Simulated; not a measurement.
# Energy and gradient calculation of C$_{2}$HF$_{3}$

The run: energy and gradient calculation of C$_{2}$HF$_{3}$, SMILES FC=C(F)F. Method and program: CCSD(T)/STO-3G, RHF.

A bond length was changed on purpose from its optimised value.

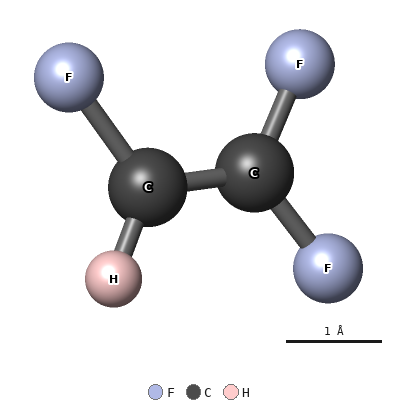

Fig. 1: The structure (ball-and-stick view, seen at an oblique angle).

Input:
```yaml
crystal:
  periodic: [false, false, false]
  atoms:
    - symbol: F
      position_ang: [-0.939259, -0.871299, 1.387714]
    - symbol: C
      position_ang: [-0.353300, 0.181600, 0.553600]
    - symbol: C
      position_ang: [0.342700, -0.121300, -0.526600]
    - symbol: F
      position_ang: [0.577800, -1.334100, -0.955300]
    - symbol: F
      position_ang: [0.885500, 0.787000, -1.303100]
    - symbol: H
      position_ang: [-0.524600, 1.198400, 0.873400]
basis:
  gaussian:
    orbitals: STO-3G
correlation:
  method: ccsd_t
scf:
  omitted_lower_state_checks: [cluster_reference, increment]
output: {forces: true}
```

Machine: 1 thread of Arm Neoverse V1, 24 GiB of memory available, shared host.

Launched with:
```bash
dft run run.yaml --threads 1 --pin off --max-ram 2610MiB --events-out events.jsonl --progress --plain --runs-dir runs
```

The program's output:
```
Functional definition: HF
  name "HF"
  exchange = exact_x
  correlation = 0
these checks for a lower state are left out or cut short: cluster_reference, increment
376 factors; integrals over basis functions are off by at most 3.4e-5 eV
mean field evaluation 1: about -10048.4004 eV, gradient 3.4e1 eV
mean field evaluation 2: about -10048.5925 eV, gradient 3.4e1 eV
mean field evaluation 4: about -10052.7928 eV, gradient 2.3e0 eV
mean field evaluation 8: about -10052.8234 eV, gradient 5.6e-5 eV
mean field -10052.82337415 eV, -369.4344449515 hartree, gradient 1.4e-6 eV, S^2 0.000000; 0 other end points of the search recorded, 0 dependent functions left out; unrestricted orbitals would lower it
5 core orbitals not correlated: weight in the atoms' cores, before any rotation towards them, 1.000 or more for the frozen orbitals, at most 0.000 for the correlated occupied ones
reference -10052.82337415 eV, -369.4344449515 hartree; 15, 15 occupied and 6, 6 virtual orbitals, 376 factors
second order -4.49724085 eV of doubles, -0.00000000 eV of singles
cycle   1  -5.17886998 eV  change   -6.8e-1 eV  update   8.8e-2
cycle   2  -5.53945548 eV  change   -3.6e-1 eV  update   3.3e-2
cycle   3  -5.64134683 eV  change   -1.0e-1 eV  update   1.5e-2
cycle   4  -5.65209270 eV  change   -1.1e-2 eV  update   4.2e-3
cycle   5  -5.65333623 eV  change   -1.2e-3 eV  update   1.3e-3
cycle   6  -5.65368732 eV  change   -3.5e-4 eV  update   4.4e-4
cycle   7  -5.65382492 eV  change   -1.4e-4 eV  update   1.4e-4
cycle   8  -5.65389808 eV  change   -7.3e-5 eV  update   5.2e-5
cycle   9  -5.65392877 eV  change   -3.1e-5 eV  update   1.3e-5
cycle  10  -5.65393287 eV  change   -4.1e-6 eV  update   4.2e-6
perturbative correction -0.16829935 eV, -0.0061848869 hartree
the calculation of the forces begins
Total energy: -10058.64560636 eV, -369.6484080389 hartree
Atom 0 at    -0.939259    -0.871299     1.387714 Å, force     0.996736     1.869907    -1.414269 eV/Å
Atom 1 at    -0.353300     0.181600     0.553600 Å, force    -2.903728    -2.251744     4.303651 eV/Å
Atom 2 at     0.342700    -0.121300    -0.526600 Å, force    -0.383835     0.402167     0.609334 eV/Å
Atom 3 at     0.577800    -1.334100    -0.955300 Å, force     0.727130    -4.243725    -1.354156 eV/Å
Atom 4 at     0.885500     0.787000    -1.303100 Å, force     1.766102     3.062674    -2.520613 eV/Å
Atom 5 at    -0.524600     1.198400     0.873400 Å, force    -0.202405     1.160720     0.376053 eV/Å
Dipole moment:     0.025630     0.131958    -0.031581 e Å
Checks for a lower state left out: cluster_reference, increment
```

Key numbers:

```json
{"quantity": "outcome", "value": "converged"}
{"quantity": "total energy", "value": "−369.648408 hartree"}
{"quantity": "SCF energy", "value": "−369.434445 hartree"}
{"quantity": "MP2 energy", "value": "−369.599716 hartree"}
{"quantity": "CCSD energy", "value": "−369.642223 hartree"}
{"quantity": "correlation energy", "value": "−0.213963 hartree"}
{"quantity": "(T) correction", "value": "−0.006185 hartree"}
{"quantity": "basis functions", "value": "26"}
{"quantity": "largest force", "value": "5.659 eV/Å"}
{"quantity": "T1 diagnostic", "value": "0.009"}
{"quantity": "SCF solution under orbital rotations", "value": "stable within restricted orbitals"}
{"quantity": "wall time", "value": "0.68 s"}
{"quantity": "peak memory", "value": "0.082 GiB"}
```
